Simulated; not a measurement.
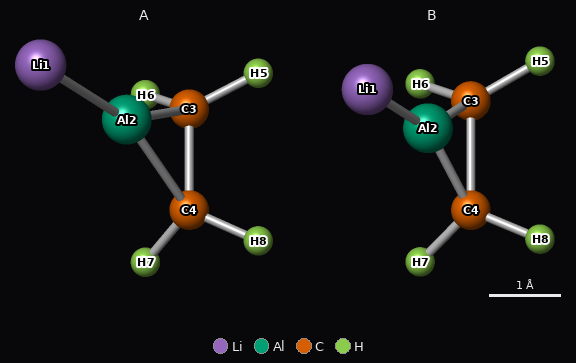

Two geometries of C2H4AlLi, drawn at one scale. One is the start of a relaxation, the other its converged end. The picture is a ball-and-stick view, seen from a free direction.

Level of theory: RKS PBE-D4/def2-SVP. (force threshold 0.03 eV/Å; at most 250 steps)

**Which of the two is the end point?**

Structure A is the relaxed one. The largest move after the best rigid fit is that of Li1, 1.15 Å. By element the largest moves are Li 1.15 Å, Al 0.39 Å, H 0.31 Å, C 0.20 Å. Near-neighbour distances that change, for instance: Li1–Al2 1.797 → 2.556 Å, Al2–C3 1.518 → 2.004 Å, C3–C4 1.652 → 1.527 Å, C3–H5 1.132 → 1.107 Å. Bond angles that change, for instance: C3–Al2–C4 65.9° → 44.8°, Li1–Al2–C3 147.0° → 157.8°, Al2–C3–C4 57.0° → 67.6°. Over 8 geometry steps the energy falls by 195.9 kcal/mol. Largest force component: 18 eV/Å at the start, 0.015 eV/Å at the end. The run took 6.5 s on 2 threads of AMD EPYC 9B45, with other jobs on the host.
